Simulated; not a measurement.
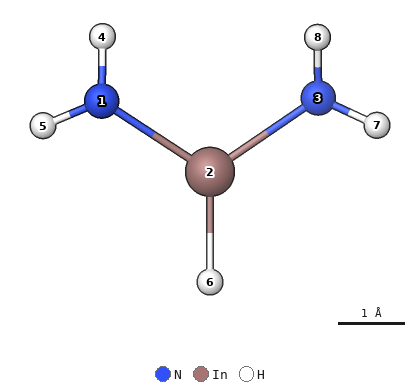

**Figure 1.** The starting structure (ball-and-stick view, seen on its broad side; atoms are numbered from 1 in the order of the input). Sticks mark near contacts. Bond lengths as drawn: H–In 1.70 Å, H–N 1.01 Å and In–N 2.02 Å.

# Geometry relaxation, with input and output: InN₂H₅ (charge +1)

The run: geometry relaxation of InN₂H₅, charge +1, multiplicity 2. Method and program: B3LYP/def2-SVP, UKS, core potentials def2-SVP.

The geometry comes from this level: PBE0-D4/def2-TZVP. Figures and captions count atoms from 1; the log counts them from 0 in places.

Input file
```yaml
crystal:
  periodic: [false, false, false]
  atoms:
    - {symbol: "N", position_ang: [-0.969700, 0.858000, -1.127000]}
    - {symbol: In, position_ang: [0.248000, 0.564800, 0.455500]}
    - {symbol: "N", position_ang: [0.742700, -1.375200, 0.709600]}
    - {symbol: H, position_ang: [-1.482100, 0.076800, -1.506600]}
    - {symbol: H, position_ang: [-1.538200, 1.689200, -1.171800]}
    - {symbol: H, position_ang: [0.799000, 1.819200, 1.467500]}
    - {symbol: H, position_ang: [1.570900, -1.614700, 1.231800]}
    - {symbol: H, position_ang: [0.629500, -2.018100, -0.059000]}
basis:
  gaussian:
    orbitals: def2-SVP
total_charge: 1
magnetization:
  spin_polarized: true
  initial_magnetization: 1
hamiltonian:
  xc: {name: B3LYP}
relax: {}
```

Launched with:
```bash
dft run molecule.yaml --threads 1 --pin off --max-ram 3480MiB --events-out events.jsonl --progress --plain --runs-dir runs
```

Output
```
The last accepted step is kept in runs//last_step.txt (removed where the run ends without a failure and the disk answers)
Functional definition: B3LYP
  name "B3LYP"
  parameter a0 = 0.2
  parameter ax = 0.72
  parameter ac = 0.81
  exchange = (1 - a0 - ax)*slater_x + ax*b88_x + a0*exact_x
  correlation = (1 - ac)*vwn_rpa_c + ac*lyp_c
961 factors; integrals over basis functions are off by at most 2.8e-4 eV
mean field evaluation 1: about -8193.2071 eV, gradient 8.2e1 eV
mean field evaluation 2: about -8059.5828 eV, gradient 1.5e2 eV
mean field evaluation 4: about -8222.9968 eV, gradient 2.0e1 eV
mean field evaluation 8: about -8226.0460 eV, gradient 8.0e-1 eV
mean field evaluation 16: about -8226.0704 eV, gradient 2.6e-4 eV
mean field -8226.07035133 eV, -302.3025095806 hartree, gradient 5.7e-5 eV, S^2 0.776310; 0 other end points of the search recorded, 0 dependent functions left out
the calculation of the forces begins
reference -8226.07059018 eV, -302.3025183581 hartree; 20, 19 occupied and 59, 60 virtual orbitals, 961 factors
relax step   1: F+E_penalty+E_count = -8226.07035133 eV  Δ(F+E_penalty+E_count) = +0.000e0 eV  max|allowed force component| = 1.542e0 eV/Å  Δτ_max = 0.0000 Å  (32 SCF iters, accepted)
these checks for a lower state are left out or cut short: starts, cluster_reference, orbital_swaps, neighbouring_geometries, increment
961 factors; integrals over basis functions are off by at most 3.9e-4 eV
mean field -8226.32105016 eV, -302.3117225925 hartree, gradient 2.3e-5 eV, S^2 0.783346; 0 other end points of the search recorded, 0 dependent functions left out
the calculation of the forces begins
reference -8226.32129452 eV, -302.3117315728 hartree; 20, 19 occupied and 59, 60 virtual orbitals, 961 factors
relax step   2: F+E_penalty+E_count = -8226.32105016 eV  Δ(F+E_penalty+E_count) = -2.507e-1 eV  max|allowed force component| = 1.696e0 eV/Å  Δτ_max = 0.1941 Å  (36 SCF iters, accepted)
these checks for a lower state are left out or cut short: starts, cluster_reference, orbital_swaps, neighbouring_geometries, increment
961 factors; integrals over basis functions are off by at most 3.0e-4 eV
mean field evaluation 32: about -8226.4511 eV, gradient 9.3e-4 eV
mean field -8226.45113226 eV, -302.3165030216 hartree, gradient 2.3e-5 eV, S^2 0.782713; 0 other end points of the search recorded, 0 dependent functions left out
the calculation of the forces begins
reference -8226.45137234 eV, -302.3165118446 hartree; 20, 19 occupied and 59, 60 virtual orbitals, 961 factors
relax step   3: F+E_penalty+E_count = -8226.45113226 eV  Δ(F+E_penalty+E_count) = -1.301e-1 eV  max|allowed force component| = 8.113e-1 eV/Å  Δτ_max = 0.1186 Å  (34 SCF iters, accepted)
these checks for a lower state are left out or cut short: starts, cluster_reference, orbital_swaps, neighbouring_geometries, increment
961 factors; integrals over basis functions are off by at most 3.0e-4 eV
mean field -8226.47516163 eV, -302.3173860847 hartree, gradient 1.4e-5 eV, S^2 0.782266; 0 other end points of the search recorded, 0 dependent functions left out
the calculation of the forces begins
reference -8226.47540200 eV, -302.3173949181 hartree; 20, 19 occupied and 59, 60 virtual orbitals, 961 factors
relax step   4: F+E_penalty+E_count = -8226.47516163 eV  Δ(F+E_penalty+E_count) = -2.403e-2 eV  max|allowed force component| = 1.288e-1 eV/Å  Δτ_max = 0.0538 Å  (33 SCF iters, accepted)
these checks for a lower state are left out or cut short: starts, cluster_reference, orbital_swaps, neighbouring_geometries, increment
961 factors; integrals over basis functions are off by at most 3.0e-4 eV
mean field -8226.48482273 eV, -302.3177411238 hartree, gradient 2.5e-5 eV, S^2 0.781794; 0 other end points of the search recorded, 0 dependent functions left out
the calculation of the forces begins
reference -8226.48506272 eV, -302.3177499430 hartree; 20, 19 occupied and 59, 60 virtual orbitals, 961 factors
relax step   5: F+E_penalty+E_count = -8226.48482273 eV  Δ(F+E_penalty+E_count) = -9.661e-3 eV  max|allowed force component| = 1.077e-1 eV/Å  Δτ_max = 0.0628 Å  (32 SCF iters, accepted)
these checks for a lower state are left out or cut short: starts, cluster_reference, orbital_swaps, neighbouring_geometries, increment
961 factors; integrals over basis functions are off by at most 2.9e-4 eV
mean field -8226.48939120 eV, -302.3179090119 hartree, gradient 1.4e-5 eV, S^2 0.781646; 0 other end points of the search recorded, 0 dependent functions left out
the calculation of the forces begins
reference -8226.48963072 eV, -302.3179178141 hartree; 20, 19 occupied and 59, 60 virtual orbitals, 961 factors
relax step   6: F+E_penalty+E_count = -8226.48939120 eV  Δ(F+E_penalty+E_count) = -4.568e-3 eV  max|allowed force component| = 9.081e-2 eV/Å  Δτ_max = 0.0537 Å  (33 SCF iters, accepted)
these checks for a lower state are left out or cut short: starts, cluster_reference, orbital_swaps, neighbouring_geometries, increment
961 factors; integrals over basis functions are off by at most 2.9e-4 eV
mean field -8226.49160077 eV, -302.3179902119 hartree, gradient 2.3e-5 eV, S^2 0.781507; 0 other end points of the search recorded, 0 dependent functions left out
the calculation of the forces begins
reference -8226.49183983 eV, -302.3179989973 hartree; 20, 19 occupied and 59, 60 virtual orbitals, 961 factors
relax step   7: F+E_penalty+E_count = -8226.49160077 eV  Δ(F+E_penalty+E_count) = -2.210e-3 eV  max|allowed force component| = 6.955e-3 eV/Å  Δτ_max = 0.0508 Å  (33 SCF iters, accepted)
these checks for a lower state are left out or cut short: starts, cluster_reference, orbital_swaps, neighbouring_geometries, increment
961 factors; integrals over basis functions are off by at most 2.9e-4 eV
mean field evaluation 64: about -8226.4713 eV, gradient 4.1e-1 eV
mean field -8226.49162196 eV, -302.3179909906 hartree, gradient 8.7e-6 eV, S^2 0.781450; 0 other end points of the search recorded, 0 dependent functions left out
the calculation of the forces begins
reference -8226.49186089 eV, -302.3179997713 hartree; 20, 19 occupied and 59, 60 virtual orbitals, 961 factors
relax step   8: F+E_penalty+E_count = -8226.49162196 eV  Δ(F+E_penalty+E_count) = -2.119e-5 eV  max|allowed force component| = 1.861e-2 eV/Å  Δτ_max = 0.0145 Å  (28 SCF iters, accepted)
these checks for a lower state are left out or cut short: starts, cluster_reference, orbital_swaps, neighbouring_geometries, increment
961 factors; integrals over basis functions are off by at most 2.9e-4 eV
mean field -8226.49167509 eV, -302.3179929434 hartree, gradient 2.0e-5 eV, S^2 0.781461; 0 other end points of the search recorded, 0 dependent functions left out
the calculation of the forces begins
reference -8226.49191405 eV, -302.3180017249 hartree; 20, 19 occupied and 59, 60 virtual orbitals, 961 factors
relax step   9: F+E_penalty+E_count = -8226.49167509 eV  Δ(F+E_penalty+E_count) = -5.314e-5 eV  max|allowed force component| = 3.360e-4 eV/Å  Δτ_max = 0.0025 Å  (26 SCF iters, accepted)
961 factors; integrals over basis functions are off by at most 2.9e-4 eV
mean field evaluation 96: about -8226.4917 eV, gradient 5.5e-5 eV
```

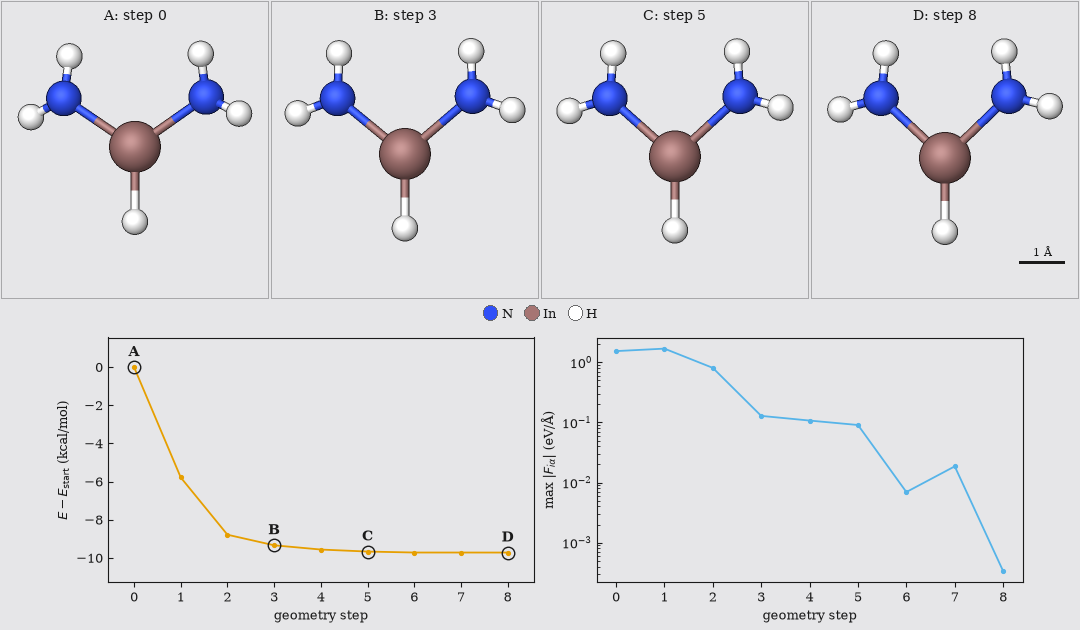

**Figure 2.** Frames of the relaxation (ball-and-stick view, seen at a tilt) above the curves, on which the letters mark them (the first geometry is step 0 here and step 1 in the log).

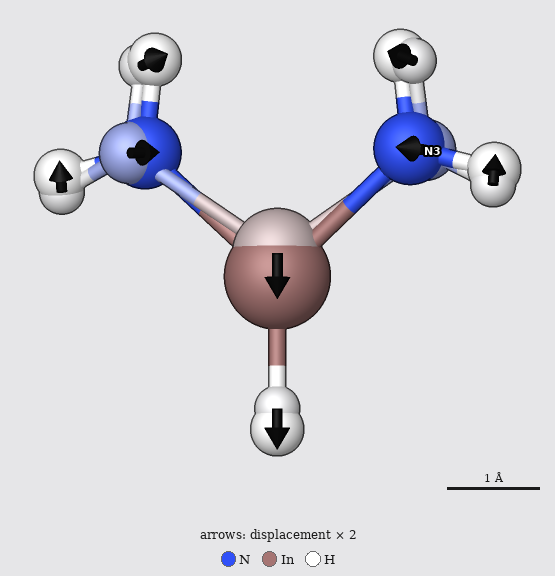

**Figure 3.** Start (faint) and end (solid) with the displacements as black arrows, magnified 2 times (ball-and-stick view, seen at a tilt). The two geometries are laid on each other by the best rigid fit. The atom that moves furthest after the best rigid fit is In2 (0.25 Å). By element the largest moves are In 0.25 Å, H 0.23 Å, N 0.21 Å. Among the contacts that change: In2–N3 2.018 → 2.088 Å, In2–H6 1.703 → 1.679 Å, N1–H4 1.008 → 1.023 Å. Among the angles that change: N1–In2–N3 112.7° → 97.2°, N1–In2–H6 123.6° → 131.4°, In2–N1–H4 119.3° → 124.9°. Over 8 geometry steps the energy falls by 9.72 kcal/mol. The largest force component goes from 1.5 to 0.00034 eV/Å. (Atoms are counted from 1 in the order of the input.)

```
mean field -8226.49167509 eV, -302.3179929434 hartree, gradient 2.0e-5 eV, S^2 0.781461; 1 other end points of the search recorded, 0 dependent functions left out
the calculation of the forces begins
reference -8226.49191405 eV, -302.3180017249 hartree; 20, 19 occupied and 59, 60 virtual orbitals, 961 factors
Total energy: -8226.49191405 eV, -302.3180017249 hartree
Atom 0 at    -1.043625     0.747757    -0.966715 Å, force     0.000336     0.000194    -0.000092 eV/Å
Atom 1 at     0.329809     0.751058     0.605802 Å, force    -0.000031    -0.000134    -0.000141 eV/Å
Atom 2 at     0.810011    -1.279689     0.537727 Å, force    -0.000168     0.000090     0.000336 eV/Å
Atom 3 at    -1.304520    -0.075677    -1.515374 Å, force    -0.000201     0.000098    -0.000167 eV/Å
Atom 4 at    -1.554412     1.569411    -1.301923 Å, force    -0.000301     0.000155     0.000035 eV/Å
Atom 5 at     0.872925     1.987752     1.603264 Å, force    -0.000042    -0.000070    -0.000044 eV/Å
Atom 6 at     1.476846    -1.746517     1.158844 Å, force     0.000273    -0.000093     0.000018 eV/Å
Atom 7 at     0.413066    -1.954095    -0.121626 Å, force     0.000135    -0.000239     0.000055 eV/Å
Dipole moment:    -0.175121    -0.398869    -0.321748 e Å
```

Trajectory as extended XYZ (Å, eV, eV/Å), 9 frames, from step=1 to step=9
```
8
Properties=species:S:1:pos:R:3:forces:R:3 step=1 energy=-8226.07035
N    -0.9697    0.8580   -1.1270   -0.5189  -0.4172   0.0781
In    0.2480    0.5648    0.4555    0.6765   1.5421   1.2426
N     0.7427   -1.3752    0.7096    0.2392  -0.2144  -0.5879
H    -1.4821    0.0768   -1.5066   -0.3471  -0.4539  -0.6122
H    -1.5382    1.6892   -1.1718   -0.2005   0.7745  -0.4268
H     0.7990    1.8192    1.4675   -0.0383  -0.0870  -0.0703
H     1.5709   -1.6147    1.2318    0.3658  -0.4040   0.7276
H     0.6295   -2.0181   -0.0590   -0.1768  -0.7401  -0.3510
8
Properties=species:S:1:pos:R:3:forces:R:3 step=2 energy=-8226.32105
N    -1.1107    0.8154   -1.0096   -0.9676   1.4177  -0.9917
In    0.2912    0.6632    0.5349   -0.0277  -0.0630  -0.0510
N     0.8790   -1.3433    0.5836    1.0592  -1.2083   1.1631
H    -1.5751    0.0663   -1.5511    0.3054   0.1749   0.2963
H    -1.5158    1.7572   -1.3521    0.7916  -1.6961   0.7556
H     0.8343    1.8995    1.5322    0.0269   0.0611   0.0492
H     1.5162   -1.7561    1.3531   -1.1438   0.8946  -1.4040
H     0.6810   -2.1022   -0.0909   -0.0440   0.4190   0.1825
8
Properties=species:S:1:pos:R:3:forces:R:3 step=3 energy=-8226.45113
N    -1.0990    0.8061   -1.0289    0.5622  -0.1359   0.6367
In    0.2974    0.6763    0.5450   -0.1218  -0.2750  -0.2209
N     0.8575   -1.3556    0.5860   -0.2620   0.8113  -0.0913
H    -1.4653    0.0264   -1.5713   -0.1421  -0.0422  -0.1935
H    -1.5205    1.7002   -1.2726   -0.2134   0.0925  -0.2228
H     0.8396    1.9112    1.5413    0.0338   0.0766   0.0616
H     1.5223   -1.6939    1.2789    0.1250  -0.2881   0.0623
H     0.5682   -2.0707   -0.0784    0.0184  -0.2391  -0.0320
8
Properties=species:S:1:pos:R:3:forces:R:3 step=4 energy=-8226.47516
N    -1.0936    0.8048   -1.0078    0.1115  -0.1011   0.0966
In    0.3005    0.6842    0.5518    0.0208   0.0476   0.0386
N     0.8608   -1.3346    0.5806   -0.0986   0.1288  -0.0742
H    -1.4170    0.0298   -1.5925    0.0042  -0.0059  -0.0021
H    -1.5562    1.6757   -1.2840    0.0005  -0.0073   0.0017
H     0.8471    1.9290    1.5559   -0.0278  -0.0633  -0.0510
H     1.5357   -1.7227    1.2460   -0.0039   0.0013  -0.0072
H     0.5227   -2.0661   -0.0500   -0.0068  -0.0001  -0.0023
8
Properties=species:S:1:pos:R:3:forces:R:3 step=5 energy=-8226.48482
N    -1.0762    0.7826   -0.9889   -0.0107  -0.1077  -0.0684
In    0.3100    0.7059    0.5693    0.0334   0.0761   0.0614
N     0.8440   -1.3116    0.5621   -0.0697  -0.0746  -0.0784
H    -1.3638   -0.0021   -1.5830    0.0311   0.0517   0.0639
H    -1.5602    1.6374   -1.2786    0.0000  -0.0057   0.0053
H     0.8546    1.9461    1.5697   -0.0085  -0.0195  -0.0158
H     1.5228   -1.7231    1.2092   -0.0007   0.0041  -0.0067
H     0.4690   -2.0353   -0.0600    0.0251   0.0757   0.0387
8
Properties=species:S:1:pos:R:3:forces:R:3 step=6 energy=-8226.48939
N    -1.0621    0.7693   -0.9790    0.0089  -0.0908  -0.0287
In    0.3190    0.7263    0.5858    0.0102   0.0233   0.0188
N     0.8302   -1.2974    0.5530   -0.0617  -0.0289  -0.0679
H    -1.3350   -0.0350   -1.5518    0.0110   0.0304   0.0286
H    -1.5603    1.6074   -1.2909   -0.0034   0.0130   0.0030
H     0.8620    1.9630    1.5833    0.0078   0.0177   0.0142
H     1.5038   -1.7365    1.1866    0.0102   0.0020   0.0092
H     0.4426   -1.9971   -0.0870    0.0170   0.0332   0.0226
8
Properties=species:S:1:pos:R:3:forces:R:3 step=7 energy=-8226.49160
N    -1.0459    0.7497   -0.9690   -0.0007   0.0032   0.0011
In    0.3283    0.7475    0.6028    0.0000   0.0001   0.0001
N     0.8120   -1.2826    0.5391    0.0023   0.0009   0.0021
H    -1.3090   -0.0687   -1.5243    0.0041  -0.0012   0.0057
H    -1.5550    1.5752   -1.2973   -0.0031   0.0003  -0.0048
H     0.8716    1.9846    1.6007   -0.0019  -0.0044  -0.0036
H     1.4815   -1.7423    1.1626    0.0009  -0.0057   0.0006
H     0.4167   -1.9634   -0.1147   -0.0016   0.0070  -0.0012
8
Properties=species:S:1:pos:R:3:forces:R:3 step=8 energy=-8226.49162
N    -1.0451    0.7471   -0.9647    0.0143  -0.0096  -0.0075
In    0.3301    0.7517    0.6063   -0.0003  -0.0007  -0.0006
N     0.8116   -1.2787    0.5361   -0.0186  -0.0004  -0.0010
H    -1.3033   -0.0770   -1.5139   -0.0028   0.0047   0.0024
H    -1.5534    1.5686   -1.3036   -0.0086   0.0049   0.0020
H     0.8732    1.9882    1.6036    0.0009   0.0021   0.0017
H     1.4748   -1.7476    1.1592    0.0100  -0.0020   0.0005
H     0.4122   -1.9522   -0.1229    0.0052   0.0011   0.0024
8
Properties=species:S:1:pos:R:3:forces:R:3 step=9 energy=-8226.49167
N    -1.0436    0.7478   -0.9667    0.0003   0.0002  -0.0001
In    0.3298    0.7511    0.6058    0.0000  -0.0001  -0.0001
N     0.8100   -1.2797    0.5377   -0.0002   0.0001   0.0003
H    -1.3045   -0.0757   -1.5154   -0.0002   0.0001  -0.0002
H    -1.5544    1.5694   -1.3019   -0.0003   0.0002   0.0000
H     0.8729    1.9878    1.6033    0.0000  -0.0001   0.0000
H     1.4768   -1.7465    1.1588    0.0003  -0.0001   0.0000
H     0.4131   -1.9541   -0.1216    0.0001  -0.0002   0.0001
```

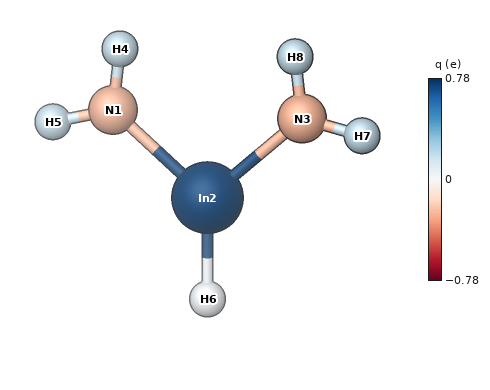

**Figure 4.** Mulliken charges, as the colour of each atom (ball-and-stick view, seen at a tilt; atoms are numbered from 1 in the order of the input). By element: N −0.26, In +0.74 and H +0.04 to +0.19 e.

Results in brief

| quantity | value |
| --- | --- |
| outcome | converged |
| total energy | −302.318002 hartree |
| basis functions | 79 |
| largest force | 0.000 eV/Å |
| ⟨S²⟩ | 0.781 |
| SCF solution under orbital rotations | stable |
| hardware | 1 thread of Arm Neoverse V2, 24 GiB of memory available, shared host |
| wall time | 40 s |
| peak memory | 0.21 GiB |
